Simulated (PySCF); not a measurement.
**C5H10NP: density, localisation and related maps**

```xyz
17

C     1.6600   -0.5719    0.8159
P     0.7305    0.2590   -0.5018
N     1.7720    0.8058   -1.5193
C    -0.6186   -0.9556   -0.9483
C    -1.6382   -0.7555    0.1231
C    -1.5776    0.3842    0.7965
C    -0.4971    1.3371    0.4061
H     2.3357    0.1570    1.2586
H     2.2498   -1.3640    0.3590
H     0.9910   -0.9805    1.5703
H     1.3866    1.2982   -2.3133
H    -1.0153   -0.6904   -1.9345
H    -0.2473   -1.9811   -1.0055
H    -2.3710   -1.5239    0.3158
H    -2.2562    0.6411    1.5951
H    -0.8668    2.1025   -0.2853
H    -0.0445    1.8499    1.2576
```

Geometry: GFN2-xTB.

These are results of PBE0/pcSseg-1, SCF density, gas phase, non-relativistic (PySCF 2.14.0), not measurements.

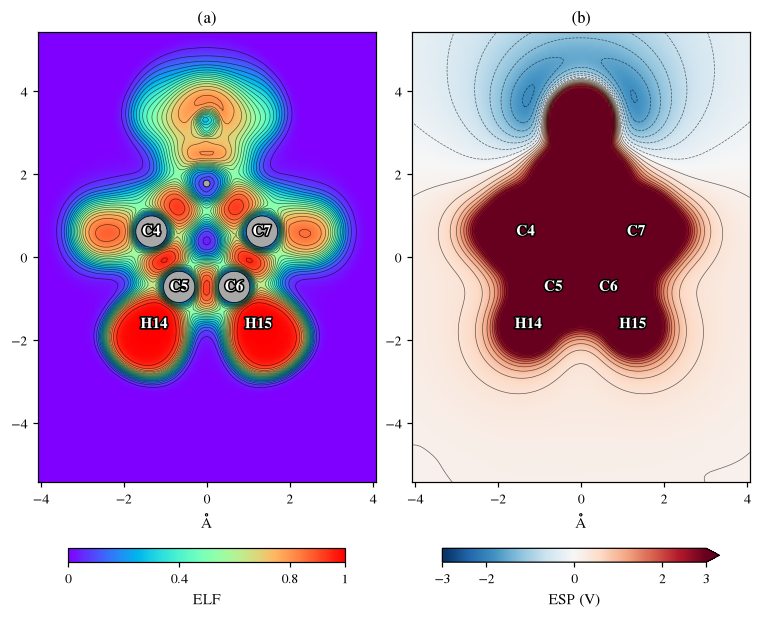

Figure 1. (a) ELF; (b) molecular electrostatic potential on the plane of atoms C4, C5 and H14. Grey discs cover the atomic cores in the ELF map.

> Interpret the plot.

- The plane passes through C and H nuclei.
- C–C (1.33 Å): the ELF peaks at about 0.90 between the atoms (a short, multiple covalent bond).
- C–C (1.49 Å): the ELF peaks at about 0.95 between the atoms; localised, covalent bonding.
- C–H (1.08 Å): the ELF climbs to about 1 towards the hydrogen, as it does in any bond to H; an ordinary covalent bond to hydrogen.
- In this plane, outside the dense part of the molecule, the potential is most negative (−1.9 V) near N3, which lies off the plane.

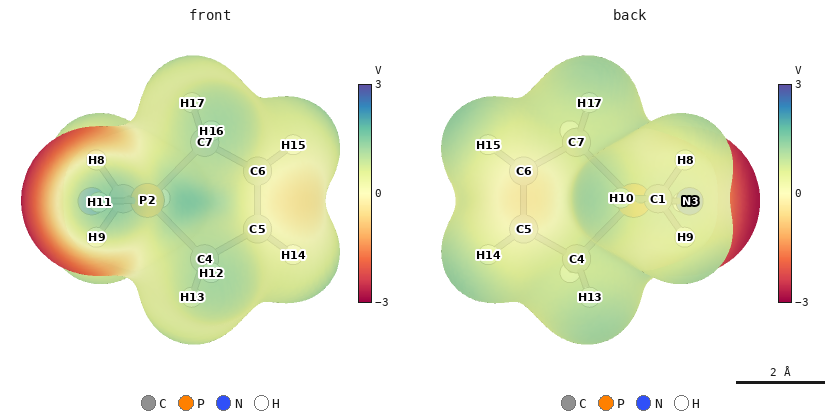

Figure 2. The electrostatic potential painted on the density surface at 0.004 e/bohr³, seen from the front and from behind; the colour scale runs from red (negative) to blue (positive).

> Describe the electrostatic potential map.

The most negative region (about −2.8 V) lies over N3, the most positive (about +1.5 V) over P2 and H11. N3 is a likely acceptor of a hydrogen bond.

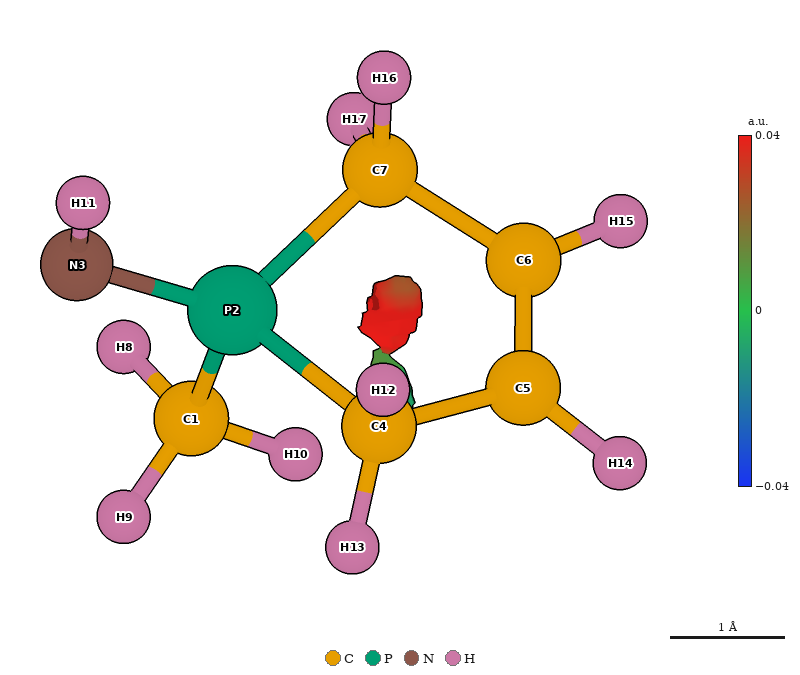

Figure 3. Non-covalent interaction (NCI) plot: the surface where the reduced density gradient is 0.5, for densities under 0.05 a.u., coloured by sign(λ₂)ρ; seen at a tilt.

> Which non-covalent interactions does the plot reveal?

- Between H10 and C1 on one side and C6 and C5 on the other: a weak contact (green)
- Inside the ring or cage of P2, C4, C5, C6 and C7: steric crowding (red)

Run time: the PBE0/pcSseg-1 NMR shielding run behind this (17 atoms in its input) took 30 s (wall time) on one thread of Arm Neoverse V1, with a peak memory of 0.8 GiB. The host was shared with other jobs.
